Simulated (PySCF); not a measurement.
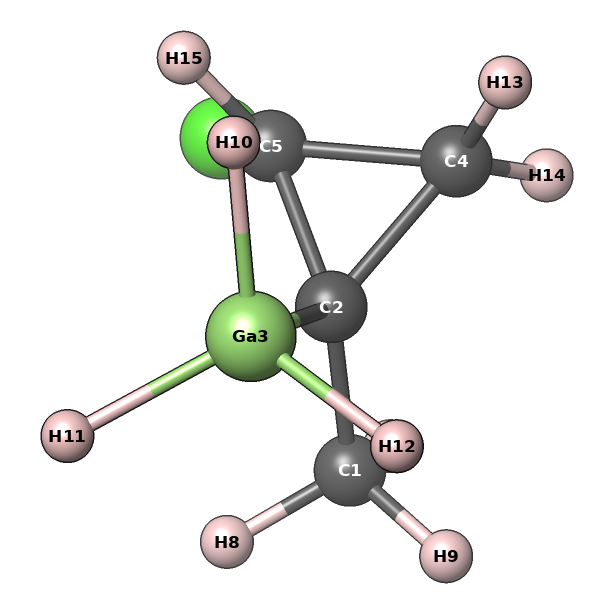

C2 lies behind Ga3. The molecule seen a little off the Ga3–C2 bond, Ga3 in front. Depth is shown by fading: the farther an atom, the more it takes the colour of the background. State: charge −1, singlet. The computed structure is the end point of a PBE0-D3(BJ)/def2-SVP optimisation. No frequency run is at hand to confirm it as a minimum.

What is the torsion angle H10–Ga3–C2–C1? The sign is positive where the front bond must turn clockwise to cover the back bond.

Answer. −177°, antiperiplanar (anti).

The PBE0-D3(BJ)/def2-SVP geometry optimisation behind this (15 atoms in its input) took 2 min of wall time on one thread (processor not recorded).
